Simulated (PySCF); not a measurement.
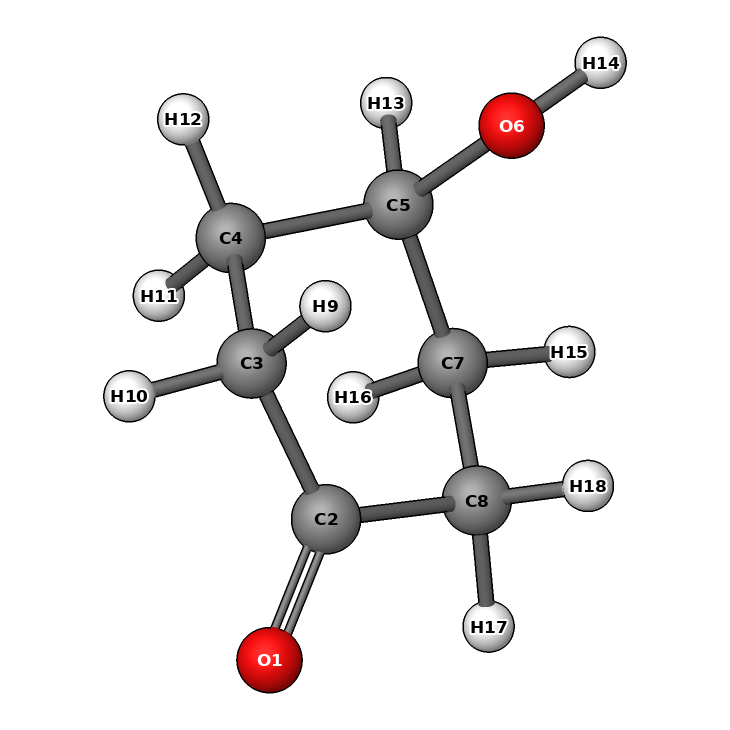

The questions are on isotropic NMR shieldings of the C atoms. Geometry: a frame of a GFN2-xTB molecular-dynamics simulation, not a minimum. Method: GIAO PBE0/pcSseg-1 NMR shielding, non-relativistic, gas phase (PySCF 2.14.0).

List the isotropic NMR shieldings of the C atoms.

```tsv
atom	σ (ppm)
C2	−42.7
C3	149.5
C4	148.9
C5	109.6
C7	146.4
C8	144.3
```

The PBE0/pcSseg-1 NMR shielding run behind this (18 atoms in its input) took 30 s (wall time) on one thread of Arm Neoverse V1, with a peak memory of 0.84 GiB. The host was shared with other jobs, which can slow a run.
